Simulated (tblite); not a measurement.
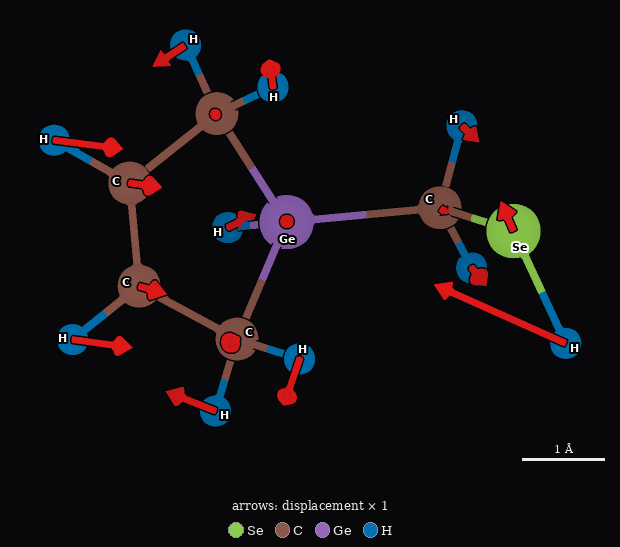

This is a relaxation of C$_{5}$H$_{10}$GeSe. The starting structure is drawn; red arrows show the displacements, at their true length. The two geometries are superimposed by the best rigid fit.

A ball-and-stick model, seen at a tilt.

Theory: GFN2-xTB geometry optimisation, gas phase in tblite 0.8.0. 

Q: Atoms of which element are displaced furthest, and by how much?

A: Hydrogen: up to 1.94 Å, against 0.55 Å for carbon.

Q: What happened in the run?

A: The energy falls by 17.2 kcal/mol in 163 geometry steps. The largest move after the best rigid fit is that of an H atom, 1.94 Å. Largest moves by element: H 1.94 Å, C 0.55 Å, Se 0.47 Å, Ge 0.20 Å. Some distances before and after: C–Ge 1.897 → 2.000 Å, H–Se 1.522 → 1.445 Å, C–H 1.142 → 1.081 Å, C–C 1.274 → 1.323 Å. Among the angles between lasting bonds that change: C–Se–H 109.5° → 95.9°, C–Ge–H 115.6° → 107.4°, C–Ge–H 110.1° → 116.5°. Among other motions, torsion angles change about C–Se by about 55°, C–Ge by about 40°, C–Ge by about 35°.

The GFN2-xTB geometry optimisation behind this (17 atoms in its input) took 1.2 s of wall time on one thread of Arm Neoverse V2, with a peak memory of 0.18 GiB. The host was shared, so the time is rough.
